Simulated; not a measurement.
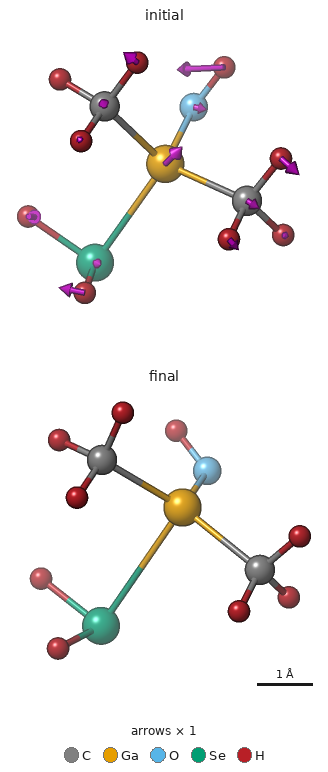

The structure of C2H9GaOSe (coarse preliminary run) before (top) and after (bottom) a relaxation, at one scale. The purple arrows give the displacements, at their true length.

Style: ball-and-stick. Shown at a tilt.

The start comes from a force field.

Level of theory: RKS PBE-D4/def2-SVP. Set-up: force threshold 0.03 eV/Å; at most 200 steps.

Summarise the run.

Answer. After 19 accepted moves (22 points after the start) the energy has fallen by 102.2 kJ/mol. The largest force component goes from 2.7 to 0.016 eV/Å. The line search rejected the trial steps at points 8, 14, 16 of the run, counted from 0. The forces were under the threshold at step 18 (counted from 0), but the run went on from there. An H atom moves most after the best rigid fit: 1.09 Å. Largest moves by element: H 1.09 Å, Ga 0.59 Å, C 0.29 Å, O 0.26 Å, Se 0.19 Å. Near-neighbour distances that change, for instance: Ga–Se 2.415 → 2.888 Å, Ga–O 1.771 → 1.835 Å, H–O 1.023 → 0.974 Å, H–Se 1.534 → 1.487 Å. Bond angles that change, for instance: C–Ga–C 108.0° → 128.0°, O–Ga–Se 109.2° → 93.4°, C–Ga–Se 110.4° → 94.6°. Among other motions, groups turn about Ga–Se by about 20°.

The run behind this (14 atoms in its input) needed 46 s (wall time) on 4 threads of Arm Neoverse V2. Command: `dft run in.yaml --threads 4 --pin off --events-out ev --progress --plain --max-ram 11315MiB`. The host was shared, so the time is rough. The program was a development build.
